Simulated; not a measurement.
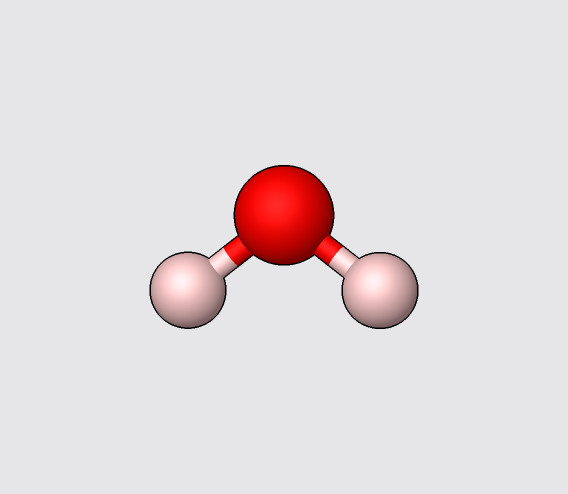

(Drawn from a calculation with the program.)

Rendered structure (ball-and-stick style). Every bond is drawn as one stick, whatever its order. Colours: hydrogen pink, oxygen red.

What does the picture show?

The molecule is H₂O. The point group is C2v. Coordination: 1 O bent.

Timing: the PBE0-D4/def2-TZVP relaxation behind this (3 atoms in its input) took 1.2 s (wall time) on 4 threads of AMD EPYC 7R13. The host was shared with other jobs. The program was a development build.
